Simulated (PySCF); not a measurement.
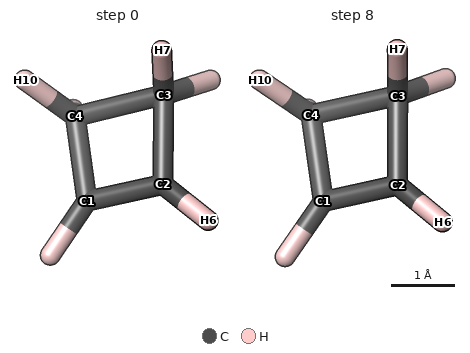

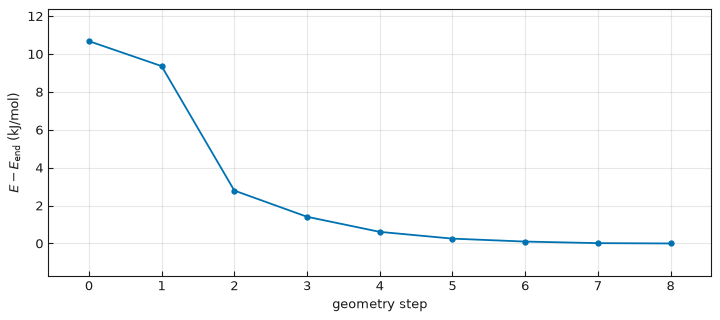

First and last geometry of a relaxation of C4H6, with the history of the run. A stick model, seen at a tilt.

The start comes from GFN2-xTB. Its atoms were then displaced at random by about 0.01 Å.

Theory: PySCF 2.14.0, density-fitted response routines, PBE0-D3(BJ)/def2-TZVP geometry optimisation, gas phase. 

Read the history and describe the run.

It converged. The atom that moves furthest after the best rigid fit is a C atom (0.030 Å). Largest moves by element: C 0.030 Å, H 0.029 Å. Near-neighbour distances that change, for instance: C–C 1.472 → 1.508 Å, C–C 1.591 → 1.559 Å, C–H 1.064 → 1.093 Å, C–C 1.363 → 1.334 Å. Among the angles between lasting bonds that change: H–C–H 112.1° → 108.7°. The energy falls by 10.7 kJ/mol in 8 geometry steps. The run took 65 s on 1 thread of Intel(R) Xeon(R) Platinum 8488C, on a shared host.
